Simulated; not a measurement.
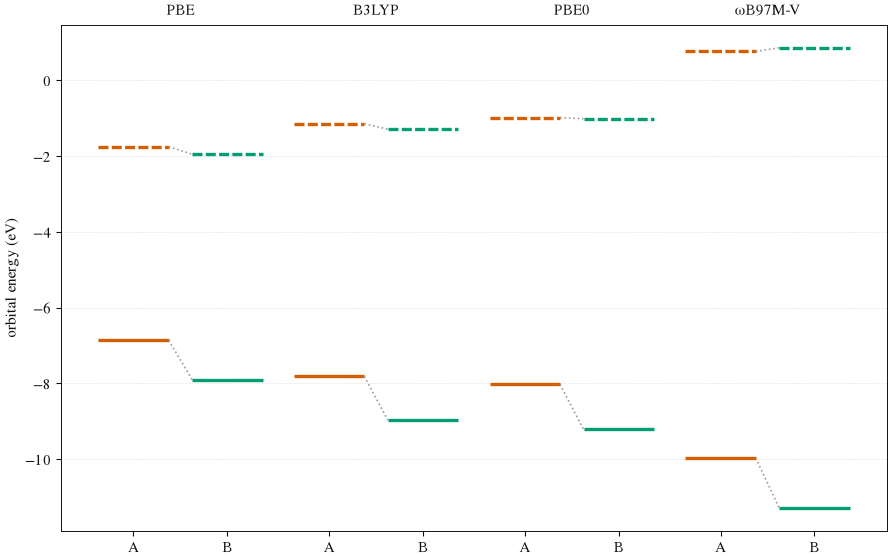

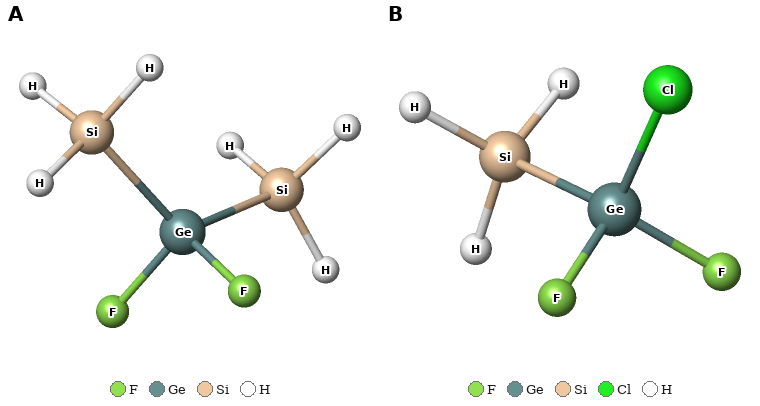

One change: A, GeSi₂H₆F₂ (SMILES [F][Ge]([F])([SiH3])[SiH3]), becomes B, GeSiH₃ClF₂ (SMILES [F][Ge]([F])([SiH3])[Cl]). SiH₃ on Ge is replaced by Cl. HOMO (solid) and LUMO (dashed) computed in def2-TZVPP at PBE0-D4/def2-TZVP geometries, both minima by their frequencies, gas phase. Empty levels above zero depend strongly on the basis.

**What does the change do to HOMO and LUMO?**

PBE: the HOMO falls by 1.04 eV, the LUMO falls by 0.20 eV, and the separation goes from 5.11 to 5.95 eV. B3LYP: the HOMO falls by 1.16 eV, the LUMO falls by 0.14 eV, and the separation goes from 6.67 to 7.68 eV. PBE0: the HOMO falls by 1.19 eV, the LUMO falls by 0.03 eV, and the separation goes from 7.04 to 8.20 eV. ωB97M-V: the HOMO falls by 1.32 eV, the LUMO rises by 0.09 eV, and the separation goes from 10.73 to 12.14 eV.

**Do the functionals agree on the effect?**

Not on every direction; the HOMO shift lies between −1.32 and −1.04 eV and the LUMO shift between −0.20 and 0.09 eV, while the separations themselves differ by up to 6.2 eV between functionals.
